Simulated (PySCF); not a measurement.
## Ag: atomic calculation

- system: Ag, configuration 1s2 2s2 2p6 3s2 3p6 3d10 4s2 4p6 4d9 5s2, multiplicity 2.
- method: unrestricted HF, aug-cc-pwCVDZ-PP with ECP28, scalar-relativistic core potential (PySCF)

**The input**
```python
from pyscf import gto, scf, dft, mp, cc
mol = gto.M(atom="Ag 0 0 0", charge=0, spin=1, symmetry="D2h",
            basis="aug-cc-pwCVDZ-PP",
            ecp="aug-cc-pwCVDZ-PP")
mf = scf.UHF(mol)
mf.irrep_nelec = {'Ag': (4, 3), 'B1g': (1, 1), 'B2g': (1, 1), 'B3g': (1, 1), 'B1u': (1, 1), 'B2u': (1, 1), 'B3u': (1, 1)}
mf.kernel()
```

The script is an equivalent of what the driver set up; the driver started from orbitals of its own, so the log can be shorter than this script's would be, and it computed the properties (radii, ⟨L²⟩, response) afterwards. It held the occupations shell by shell, which the script's counts by irreducible representation don't always enforce.

**The program's output (extracts)**
```
damping factor = 0
level_shift factor = 0
DIIS = <class 'pyscf.scf.diis.CDIIS'>
diis_start_cycle = 1
diis_space = 10
diis_damp = 0
SCF conv_tol = 1e-09
SCF conv_tol_grad = None
number electrons alpha = 10  beta = 9
cycle= 1 E= -145.919007128115  delta_E= -0.00508  |g|= 0.0247  |ddm|= 0.0627
cycle= 2 E= -145.919152725432  delta_E= -0.000146  |g|= 0.00487  |ddm|= 0.00859
cycle= 3 E= -145.919160437865  delta_E= -7.71e-06  |g|= 0.000786  |ddm|= 0.0036
cycle= 4 E= -145.919160713109  delta_E= -2.75e-07  |g|= 0.000339  |ddm|= 0.00122
cycle= 5 E= -145.919160781791  delta_E= -6.87e-08  |g|= 3.84e-05  |ddm|= 0.000766
cycle= 6 E= -145.919160783249  delta_E= -1.46e-09  |g|= 8.5e-06  |ddm|= 0.000238
cycle= 7 E= -145.919160783392  delta_E= -1.43e-10  |g|= 2.05e-06  |ddm|= 0.000105
converged SCF energy = -145.919160783392  <S^2> = 0.75293936  2S+1 = 2.0029372
```

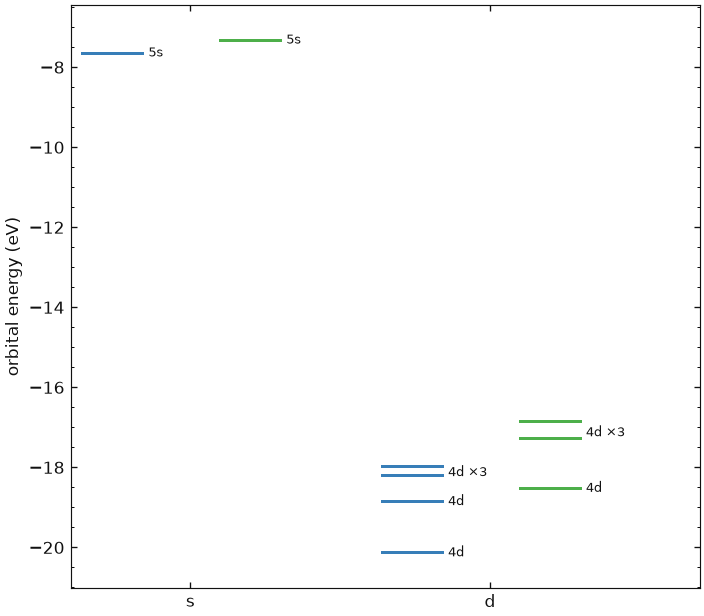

**Figure 1.** Orbital energies of the mean field, from the top down to −20.1 eV, by angular momentum, α spin at the left of each column and β at the right; ×n counts the orbitals under one label. The highest filled orbital is 5s β at −7.33 eV, the lowest empty one d β at −0.335 eV.

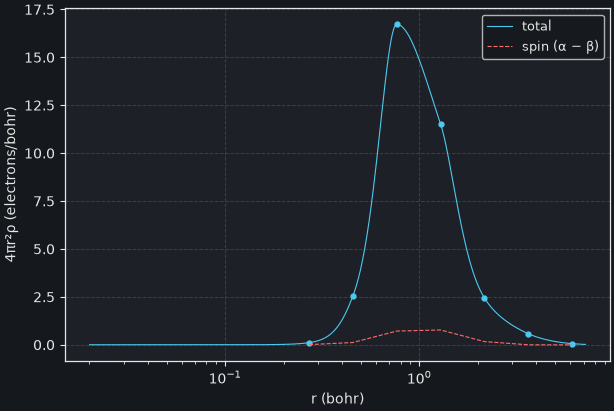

**Figure 2.** Spherically averaged radial density 4πr²ρ of the mean field (valence electrons alone, under a core potential) and its spin part; markers are the stored points, which are sparse, and the line is a monotone interpolation between them. The largest stored value is 16.7 electrons/bohr at r = 0.76 bohr. Root-mean-square radii of the shells: 4s 0.979, 4p 1.08, 4d 1.46, 5s 3.41 bohr.

**Summary**

- outcome: converged
- total energy (valence electrons, under a core potential): −145.919161 hartree
- ⟨S²⟩: 0.753
- ⟨L²⟩: 6.03
- SCF iterations: 7
- hardware: 1 CPU thread, shared host

**Remarks**

This is not the ground configuration of the species.
